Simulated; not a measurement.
**Run report: GeSi, geometry relaxation (part 1 of 2)**

GeSi (P3m1, 14 atoms in the cell), computed with DFT PBE, scalar-relativistic, plane waves, PAW, no spin polarisation.

The structure was built on a prototype by a generator; it need not be a known phase. It belongs to a series of runs on one base structure; here: stacking ABCACAB. Figures and captions count atoms from 1; the log counts them from 0 in places.

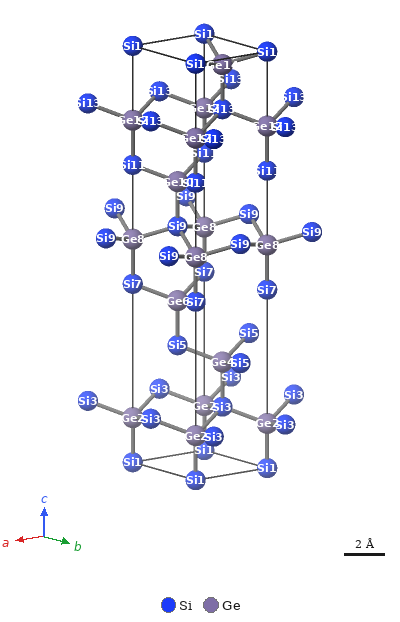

**Figure 1.** The structure as given in the input (ball-and-stick view of the cell of the calculation, seen at an oblique angle; bonded neighbours outside the cell are drawn too; atoms are numbered from 1 in the order of the input). Near neighbours in the crystal (not all of them lie inside the picture): Si has 4 Ge at 2.42 to 2.44 Å; Ge has 4 Si at 2.42 to 2.44 Å.

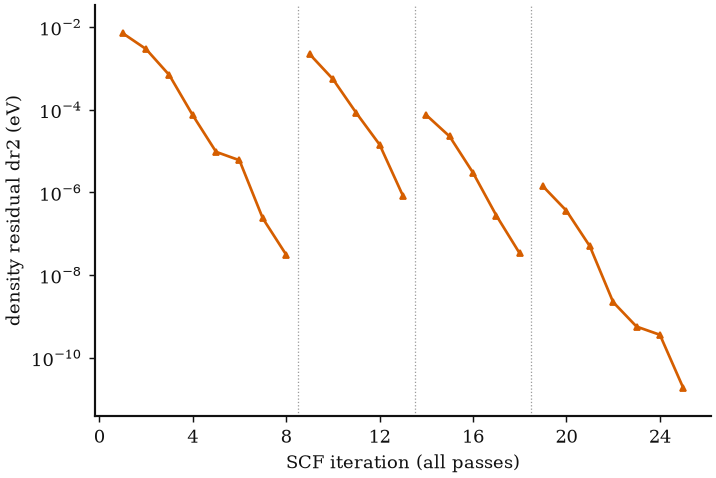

**Figure 2.** Convergence of the self-consistent field: density residual dr2 against the SCF iteration. The dotted lines part the SCF passes of the relaxation: geometry steps, rejected trials and re-solves on a re-selected basis. The passes take 8, 5, 5 and 7 iterations.

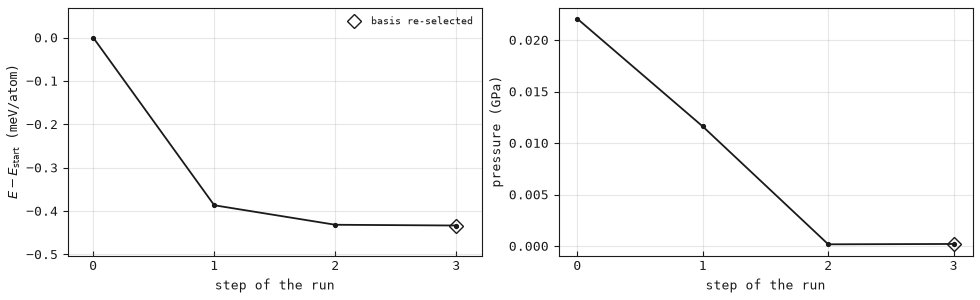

**Figure 3.** Progress of the relaxation, step by step (the first geometry is step 0 here and step 1 in the log). Ge6 moves most relative to the cell: 0.014 Å. Largest moves by element: Ge 0.014 Å, Si 0.013 Å. Among the contacts that change: Si11–Ge12 2.442 → 2.420 Å. The space group stays P3m1 (No. 156). Over 2 geometry steps the energy falls by 0.4 meV per atom. The largest force component goes from 0.16 to 0.0094 eV/Å. Pressure: 0.02 GPa at the start and 0.00 GPa at the end. A last SCF at the same geometry on a re-selected plane-wave basis shifts the energy by next to nothing (0.0 meV per atom). (Atoms are counted from 1 in the order of the input.)

These pictures come from the run below.

### Input
```yaml
crystal:
  lattice:
    - [3.9430709776, 0.0, 0.0]
    - [-1.9715354888, 3.4147996355, 0.0]
    - [0.0, 0.0, 22.7901860451]
  atoms:
    - { symbol: Si, position: [0.0, 0.0, 0.0] }
    - { symbol: Ge, position: [0.0, 0.0, 0.1071428571] }
    - { symbol: Si, position: [0.3333333333, 0.6666666667, 0.1428571429] }
    - { symbol: Ge, position: [0.3333333333, 0.6666666667, 0.25] }
    - { symbol: Si, position: [0.6666666667, 0.3333333333, 0.2857142857] }
    - { symbol: Ge, position: [0.6666666667, 0.3333333333, 0.3928571429] }
    - { symbol: Si, position: [0.0, 0.0, 0.4285714286] }
    - { symbol: Ge, position: [0.0, 0.0, 0.5357142857] }
    - { symbol: Si, position: [0.6666666667, 0.3333333333, 0.5714285714] }
    - { symbol: Ge, position: [0.6666666667, 0.3333333333, 0.6785714286] }
    - { symbol: Si, position: [0.0, 0.0, 0.7142857143] }
    - { symbol: Ge, position: [0.0, 0.0, 0.8214285714] }
    - { symbol: Si, position: [0.3333333333, 0.6666666667, 0.8571428571] }
    - { symbol: Ge, position: [0.3333333333, 0.6666666667, 0.9642857143] }
basis:
  ecutwfc: 420
kpoints:
  mp_grid: { grid: [12, 12, 2] }
hamiltonian:
  xc: pbe
scf:
  occupations: { method: gaussian, width: 0.02 }
output:
  forces: true
  stress: true
  eigenvalues: true
  populations: true
relax:
  adjacent_minimum: "off"
  f_tol: 0.01
  max_steps: 45
  cell: { stress_tol: 0.05 }
```

Command:
```bash
dft run input.yaml --threads 1 --pin off --max-ram 2560MiB --backend cpu --events-out ev --progress --plain --runs-dir out
```

### Log
```
Engine: dft, aarch64-unknown-linux-gnu
Pseudopotentials: kind: paw
Pseudopotential: Si, paw, valence charge 4, recommended cutoff 420 eV (normal), Si.paw
Pseudopotential: Ge, paw, valence charge 14, recommended cutoff 420 eV (normal), Ge.paw
Functional definition: PBE
  parameter kappa = 0.804
  parameter beta = 0.06672455060314922
  exchange = pbe_x(kappa = kappa, mu = beta*pi^2/3)
  correlation = pbe_c(beta = beta)
Crystal: 14 atoms, lattice volume = 306.865 Å³
Basis set: ecut = 420 eV, 6077 PW (Γ), exchange–correlation on 54×54×320 points (8 copies of the dense FFT grid, shifted against one another)
Bands: 77, of which v1, the nominal top of the filled ones, is band 63 counted from 1 (62 counted from 0)
Symmetry: 6 space group operations
Space group: P3m1 (ITA 156), of the structure as read, at distance tolerance 6.7e-5 Å
k-points: 38 of 288 (time reversal used)
Non-local potential: Si, projectors of the file, l = 0: 2, l = 1: 2, l = 2: 2
Non-local potential: Ge, projectors of the file, l = 0: 2, l = 1: 2, l = 2: 3, l = 3: 1
PAW form: soft (Blöchl's): semilocal exchange-correlation on the pseudo side does not see the compensation charge
PAW one-centre angular grid: Si, 110 points (default); XC on 64 Gauss nodes
PAW one-centre angular grid: Ge, 590 points (default); XC on 64 Gauss nodes
Initial density: superposition of atomic densities (neutral atoms: chi_scale 0, normalization atom), corrected by the library's trained network
Initial wavefunctions: pseudopotential atomic-orbital guess
Functional: x = pbe(κ = 0.804, μ = 0.2195149727645171), c = pbe(β = 0.06672455060314922)
SCF iter   1: F=—  HF=-34515.102505 eV  |F-HF|=—  |Δ(HF+E_count)|=         —  Δρ=1.31e-3  dr2=7.09e-3  ethr=1.77e-3  ⟨swp⟩=6.2  Hψ=11334  notcnv=0  defer=15
preconditioner: auto → Resta (q_TF=auto, 2.352 Å⁻¹)  ε∞=5.0  [insulator: Δε(μ)=0.495 eV  Ē_g=7.953 eV  σ=0.020 eV  W_gap=1.00  n_scr=82 (ndim 8)  ℏωp=15.9 eV  f_vac=0.013  D(μ)=0.00/eV (n_scr^D=0)  ε∞_Penn≈5.0]
SCF iter   2: F=—  HF=-34515.099058 eV  |F-HF|=—  |Δ(HF+E_count)|=   3.45e-3  Δρ=9.71e-4  dr2=2.93e-3  ethr=5.63e-6  ⟨swp⟩=2.0  Hψ=5852  notcnv=0  defer=175
SCF iter   3: F=—  HF=-34515.098760 eV  |F-HF|=—  |Δ(HF+E_count)|=   2.98e-4  Δρ=4.07e-4  dr2=6.84e-4  ethr=2.33e-6  ⟨swp⟩=2.0  Hψ=5016  notcnv=0  defer=175
SCF iter   4: F=—  HF=-34515.098908 eV  |F-HF|=—  |Δ(HF+E_count)|=   1.48e-4  Δρ=1.59e-4  dr2=7.36e-5  ethr=5.43e-7  ⟨swp⟩=2.0  Hψ=3694  notcnv=0  defer=175
SCF iter   5: F=—  HF=-34515.098781 eV  |F-HF|=—  |Δ(HF+E_count)|=   1.27e-4  Δρ=5.99e-5  dr2=9.54e-6  ethr=5.84e-8  ⟨swp⟩=2.0  Hψ=5031  notcnv=0  defer=175
SCF iter   6: F=—  HF=-34515.098790 eV  |F-HF|=—  |Δ(HF+E_count)|=   9.25e-6  Δρ=2.15e-5  dr2=5.98e-6  ethr=7.57e-9  ⟨swp⟩=2.0  Hψ=5016  notcnv=0  defer=175
SCF iter   7: F=—  HF=-34515.098790 eV  |F-HF|=—  |Δ(HF+E_count)|=   8.68e-7  Δρ=8.13e-6  dr2=2.35e-7  ethr=4.74e-9  ⟨swp⟩=2.0  Hψ=4973  notcnv=0  defer=175
SCF iter   8: F=-34515.098790 eV  HF=-34515.098790 eV  |F-HF|=9.59e-9  |Δ(HF+E_count)|=   4.54e-8  Δρ=2.97e-6  dr2=3.11e-8  ethr=7.94e-11  ⟨swp⟩=9.9  Hψ=11711  notcnv=0
SCF 1 converged in 8 iterations: F = -34515.098790 eV  dr2 = 3.11e-8
  greatest PAW one-centre occupation: 0.998 electrons in one spin orbital (limit 2), on the Ge atom at site 13 (counted from 0), in its partial waves of l = 2
relax step   1: F+E_penalty+E_count = -34515.09878965 eV  Δ(F+E_penalty+E_count) = +0.000e0 eV  max|allowed force component| = 1.561e-1 eV/Å  Δτ_max = 0.0000 Å  P = +0.022 GPa  Ω = 306.865 Å³  (8 SCF iters, dr2 threshold 1.00e-7 eV, accepted)
Crystal: 14 atoms, lattice volume = 306.891 Å³
Basis set: ecut = 420 eV, 6075 PW (Γ), exchange–correlation on 54×54×320 points (8 copies of the dense FFT grid, shifted against one another)
Initial density: handed on by an earlier stage of this run
Initial wavefunctions: those handed on with the density
iter 1 solved again at ethr=1.34e-6 eV; its pass at ethr=3.10e-3 eV (dr2=1.69e-3 eV) is discarded
SCF iter   1: F=—  HF=-34515.104834 eV  |F-HF|=—  |Δ(HF+E_count)|=         —  Δρ=8.67e-4  dr2=2.22e-3  ethr=1.34e-6  ⟨swp⟩=3.4  Hψ=12406  notcnv=0  defer=2
preconditioner: auto → Resta (q_TF=auto, 2.352 Å⁻¹)  ε∞=5.0  [insulator: Δε(μ)=0.497 eV  Ē_g=7.956 eV  σ=0.020 eV  W_gap=1.00  n_scr=82 (ndim 8)  ℏωp=15.9 eV  f_vac=0.012  D(μ)=0.00/eV (n_scr^D=0)  ε∞_Penn≈5.0]
SCF iter   2: F=—  HF=-34515.104488 eV  |F-HF|=—  |Δ(HF+E_count)|=   3.46e-4  Δρ=4.54e-4  dr2=5.50e-4  ethr=1.34e-6  ⟨swp⟩=2.0  Hψ=3471  notcnv=0
SCF iter   3: F=—  HF=-34515.104214 eV  |F-HF|=—  |Δ(HF+E_count)|=   2.73e-4  Δρ=1.13e-4  dr2=8.37e-5  ethr=4.36e-7  ⟨swp⟩=2.0  Hψ=3710  notcnv=0
SCF iter   4: F=—  HF=-34515.104206 eV  |F-HF|=—  |Δ(HF+E_count)|=   8.11e-6  Δρ=2.86e-5  dr2=1.43e-5  ethr=6.64e-8  ⟨swp⟩=2.0  Hψ=5129  notcnv=0
SCF iter   5: F=-34515.104205 eV  HF=-34515.104205 eV  |F-HF|=2.55e-7  |Δ(HF+E_count)|=   1.17e-6  Δρ=1.29e-5  dr2=8.26e-7  ethr=1.11e-9  ⟨swp⟩=6.6  Hψ=14297  notcnv=0
SCF 2 converged in 5 iterations: F = -34515.104205 eV  dr2 = 8.26e-7
relax step   2: F+E_penalty+E_count = -34515.10420527 eV  Δ(F+E_penalty+E_count) = -5.416e-3 eV  max|allowed force component| = 6.318e-2 eV/Å  Δτ_max = 0.0140 Å  P = +0.012 GPa  Ω = 306.891 Å³  energy of the carried Pulay correction = -3.887e-6 eV  (5 SCF iters, dr2 threshold 1.40e-6 eV, accepted)
Crystal: 14 atoms, lattice volume = 306.929 Å³
iter 1 solved again at ethr=5.17e-8 eV; its pass at ethr=3.10e-3 eV (dr2=6.51e-5 eV) is discarded
SCF iter   1: F=—  HF=-34515.105049 eV  |F-HF|=—  |Δ(HF+E_count)|=         —  Δρ=1.67e-4  dr2=7.40e-5  ethr=5.17e-8  ⟨swp⟩=3.2  Hψ=11502  notcnv=0  defer=1
preconditioner: auto → Resta (q_TF=auto, 2.352 Å⁻¹)  ε∞=5.0  [insulator: Δε(μ)=0.491 eV  Ē_g=7.955 eV  σ=0.020 eV  W_gap=1.00  n_scr=82 (ndim 8)  ℏωp=15.9 eV  f_vac=0.012  D(μ)=0.00/eV (n_scr^D=0)  ε∞_Penn≈5.0]
SCF iter   2: F=—  HF=-34515.104840 eV  |F-HF|=—  |Δ(HF+E_count)|=   2.09e-4  Δρ=9.53e-5  dr2=2.25e-5  ethr=5.17e-8  ⟨swp⟩=1.8  Hψ=3079  notcnv=0
SCF iter   3: F=—  HF=-34515.104835 eV  |F-HF|=—  |Δ(HF+E_count)|=   4.28e-6  Δρ=1.27e-5  dr2=2.98e-6  ethr=1.79e-8  ⟨swp⟩=2.0  Hψ=3856  notcnv=0
SCF iter   4: F=—  HF=-34515.104835 eV  |F-HF|=—  |Δ(HF+E_count)|=   2.92e-7  Δρ=5.97e-6  dr2=2.74e-7  ethr=2.36e-9  ⟨swp⟩=2.0  Hψ=5159  notcnv=0
SCF iter   5: F=-34515.104835 eV  HF=-34515.104835 eV  |F-HF|=6.23e-9  |Δ(HF+E_count)|=   9.43e-9  Δρ=2.67e-6  dr2=3.33e-8  ethr=1.98e-10  ⟨swp⟩=8.3  Hψ=11496  notcnv=0
SCF 3 converged in 5 iterations: F = -34515.104835 eV  dr2 = 3.33e-8
relax step   3: F+E_penalty+E_count = -34515.10483501 eV  Δ(F+E_penalty+E_count) = -6.297e-4 eV  max|allowed force component| = 9.381e-3 eV/Å  Δτ_max = 0.0033 Å  P = +0.000 GPa  Ω = 306.929 Å³  energy of the carried Pulay correction = -9.524e-6 eV  (5 SCF iters, dr2 threshold 2.49e-7 eV, accepted)
Initial wavefunctions: pseudopotential atomic-orbital guess (no wavefunctions were taken with the density)
iter 1 solved again at ethr=2.81e-7 eV; its pass at ethr=3.10e-3 eV (dr2=3.53e-4 eV) is discarded
SCF iter   1: F=—  HF=-34515.103652 eV  |F-HF|=—  |Δ(HF+E_count)|=         —  Δρ=1.45e-4  dr2=1.39e-6  ethr=2.81e-7  ⟨swp⟩=3.2  Hψ=18050  notcnv=0
SCF iter   2: F=—  HF=-34515.104506 eV  |F-HF|=—  |Δ(HF+E_count)|=   8.54e-4  Δρ=7.34e-5  dr2=3.59e-7  ethr=1.10e-9  ⟨swp⟩=2.0  Hψ=5290  notcnv=0
SCF iter   3: F=—  HF=-34515.104858 eV  |F-HF|=—  |Δ(HF+E_count)|=   3.52e-4  Δρ=4.52e-6  dr2=4.99e-8  ethr=2.85e-10  ⟨swp⟩=2.0  Hψ=5287  notcnv=0
SCF iter   4: F=—  HF=-34515.104859 eV  |F-HF|=—  |Δ(HF+E_count)|=   8.38e-7  Δρ=7.56e-7  dr2=2.21e-9  ethr=3.96e-11  ⟨swp⟩=2.0  Hψ=5001  notcnv=0
SCF iter   5: F=—  HF=-34515.104859 eV  |F-HF|=—  |Δ(HF+E_count)|=   5.84e-9  Δρ=3.24e-7  dr2=5.67e-10  ethr=1.75e-12  ⟨swp⟩=2.0  Hψ=5315  notcnv=0
SCF iter   6: F=—  HF=-34515.104859 eV  |F-HF|=—  |Δ(HF+E_count)|=  4.37e-10  Δρ=1.66e-7  dr2=3.59e-10  ethr=1.00e-12  ⟨swp⟩=2.0  Hψ=5108  notcnv=0
SCF iter   7: F=-34515.104859 eV  HF=-34515.104859 eV  |F-HF|=1.46e-11  |Δ(HF+E_count)|=  1.67e-10  Δρ=9.56e-8  dr2=1.86e-11  ethr=1.00e-12  ⟨swp⟩=3.1  Hψ=9347  notcnv=0
SCF 4 converged in 7 iterations: F = -34515.104859 eV  dr2 = 1.86e-11
relax step   4: F+E_penalty+E_count = -34515.10485921 eV  Δ(F+E_penalty+E_count) = -2.420e-5 eV  max|allowed force component| = 9.381e-3 eV/Å  Δτ_max = 0.0000 Å  P = +0.000 GPa  Ω = 306.929 Å³  stress off target by 1.82e-2 GPa  SCF on the basis re-selected at this cell (its energy is not comparable with the rows above)  (7 SCF iters)
basis re-selected at this cell: Δ(F+E_penalty+E_count) = -2.420e-5 eV, ΔP = +0.000 GPa vs the last step (what re-selecting the basis moved, of the pressure what is left beyond the Pulay correction that the steps carried, after the strain that the cell walked since its last selection, with what the two solves' SCF thresholds leave and, on support functions, any second-order correction that the steps lacked; it is no measure of the basis error at this ecutwfc). This SCF's stress stands 1.82e-2 GPa from its target on what of the cell is left free (relax.cell.stress_tol is 5.00e-2 GPa) and its largest allowed force component is 9.38e-3 eV/Å (relax.f_tol is 1.00e-2 eV/Å): within both
SCF converged after 7 iterations
Free energy (F): -34515.104859 eV
Harris-Foulkes:  -34515.104859 eV  (|F-HF|=1.46e-11)
Internal energy: -34515.104859 eV  (E = F + TS)
E sigma→0 (E₀):  -34515.104859 eV
Fermi energy:    7.502106 eV
--- Per-component energies (eV) ---
  E_band       = -1096.250438
  E_kinetic    = 1056.964674
  E_local      = -18694.998056  (includes V_loc(G=0)·N_el)
  E_nonlocal   = 3112.790345
  E_hartree    = 8209.485105
  E_xc         = -912.729520
  E_vxc        = -776.228904  (∫ρ·V_xc dr)
  E_paw        = -17731.109180  (= ΣΔE_a)
  E_vpaw       = -2213.750877  (= ΣTr[D̂ρ^β])
  E_aug_tail   = 0.002301  (compensation charges beyond the density's cutoff)
  E_ewald      = -9555.510528
  E_smearing   = -0.000000  (= −TS)
  E_closure    = -0.000000  (closes the sum)
  Σ components = -34515.104859   (vs F -34515.104859, Δ=0.00e0)
```

The PBE cell relaxation behind this (14 atoms in its input) took 6.4 min of wall time on one thread of Arm Neoverse V2, with a peak memory of 0.92 GiB. The host was shared, and the program was a development build.
